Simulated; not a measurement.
**C2H7NSi (SMILES C=NC[SiH3]): density, localisation and related maps**

Input file:

```
crystal:
  periodic: [false, false, false]
  atoms:
    - {symbol: C, position_ang: [-0.639351, 1.869334, 0.363863]}
    - {symbol: N, position_ang: [-0.998594, 0.713074, 0.017997]}
    - {symbol: C, position_ang: [-0.299048, -0.417007, 0.562558]}
    - {symbol: Si, position_ang: [0.706291, -1.257428, -0.802717]}
    - {symbol: H, position_ang: [-1.145865, 2.733452, -0.063221]}
    - {symbol: H, position_ang: [0.166886, 2.058964, 1.086583]}
    - {symbol: H, position_ang: [-1.029882, -1.151367, 0.917890]}
    - {symbol: H, position_ang: [0.365225, -0.161731, 1.404491]}
    - {symbol: H, position_ang: [1.729596, -0.311269, -1.319907]}
    - {symbol: H, position_ang: [-0.179773, -1.683047, -1.914536]}
    - {symbol: H, position_ang: [1.389914, -2.450075, -0.232401]}
basis:
  gaussian: {orbitals: def2-TZVPP}
hamiltonian: {xc: pbe0, dispersion: d4}
output: {orbitals: {seedname: orbitals}}
```

Command:

```sh
dft run in.yaml --threads 2 --pin off --events-out ev --progress --plain --max-ram 4352MiB
```

Geometry: PBE0-D4/def2-TZVP.

Computed with an electronic-structure code, RKS PBE0-D4/def2-TZVPP.

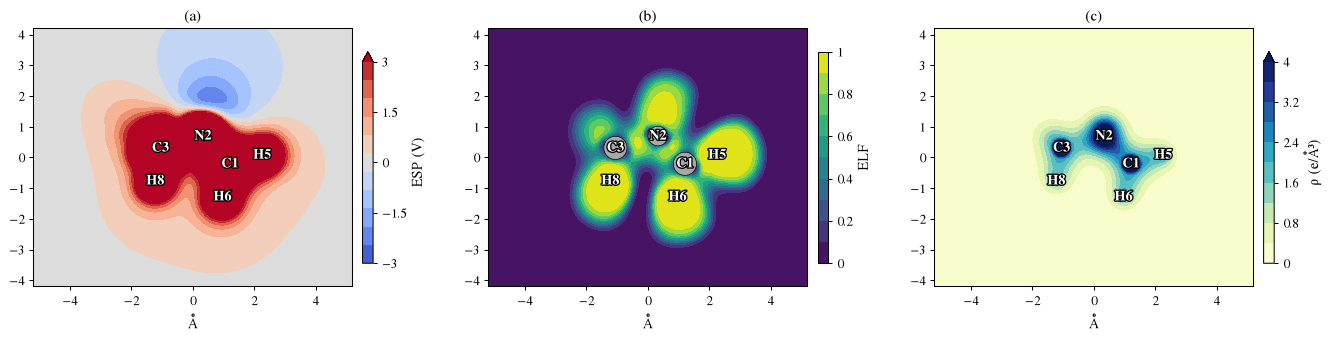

Figure 1. (a) electrostatic potential; (b) electron localisation function; (c) total electron density on the plane of atoms N2, C1 and H6. Grey discs cover the atomic cores in the ELF map.

Q: What does the map show?

A:
- Atoms in the plane: C, N and H.
- C–N (1.26 Å): ρ is about 3 e/Å³ halfway; the ELF peaks at about 0.90 between the atoms (a short, multiple covalent bond).
- C–H (1.09 Å): ρ at the midpoint is about 2.1 e/Å³; the ELF climbs to about 1 towards the hydrogen, as it does in any bond to H; an ordinary covalent bond to hydrogen.
- C–N (1.44 Å): the density is about 2 e/Å³ at the midpoint; the ELF peaks at about 0.90 between the atoms: localised, covalent bonding.
- The ELF also peaks beside N2, away from the bonds: lone-pair regions.
- In this plane, outside the dense part of the molecule, the potential is most negative (−2.2 V) near N2.

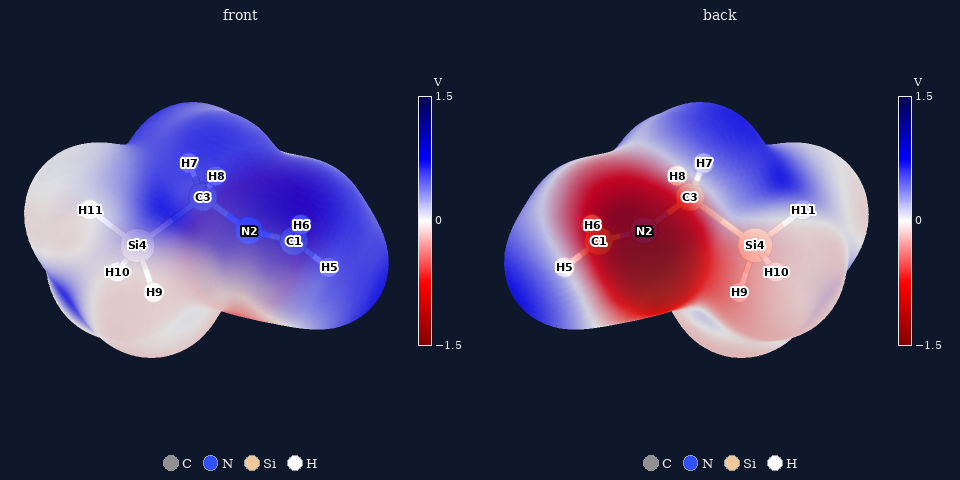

Figure 2. The electrostatic potential painted on the density surface at 0.001 e/bohr³, seen from the front and from behind; red is negative and blue positive.

Q: Describe the electrostatic potential map.

A: The most negative region (about −1.4 V) lies over N2, the most positive (about +0.7 V) over Si4, H5 and H6. N2 is a likely acceptor of a hydrogen bond.

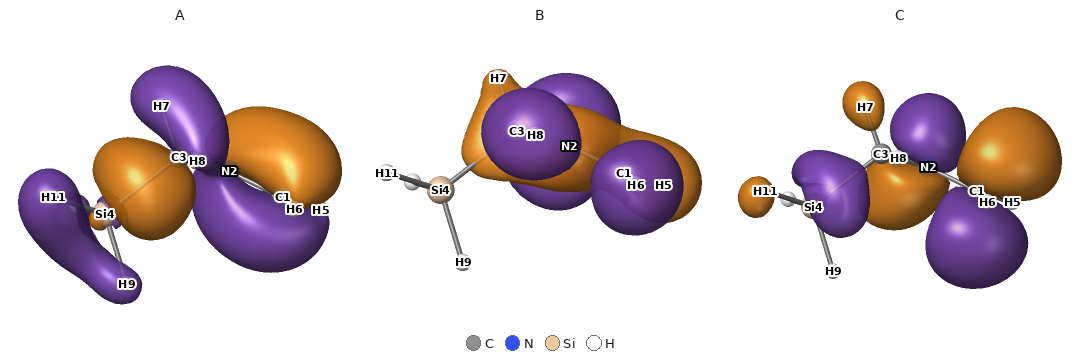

Figure 3. Three frontier orbitals at ±0.08 Å⁻³ᐟ² (orange and purple are the two phases), in no order.

Q: Order the three orbitals by energy and name them.

A: A is the HOMO−1 (−8.13 eV). It lies mainly on C1 (about 25 %), C3 (about 20 %), N2 (about 20 %) and Si4 (about 15 %). B is the HOMO (−7.49 eV). Its weight (Hirshfeld) is mainly on N2 (about 60 %), C1 (about 10 %), C3 (about 10 %) and H6 (about 5 %). C is the LUMO (−0.50 eV). It lies mainly on C1 (about 40 %), N2 (about 30 %), Si4 (about 5 %) and H6 (about 5 %); π-antibonding (π*) across C1–N2.

Q: What is the HOMO–LUMO gap?

A: 6.99 eV between the orbital energies.

Run time: a run of the PBE0-D4/def2-TZVPP single point behind this (11 atoms in its input) took 3.9 s on 2 threads of Arm Neoverse V1. The host was shared with other jobs. The program was a development build.
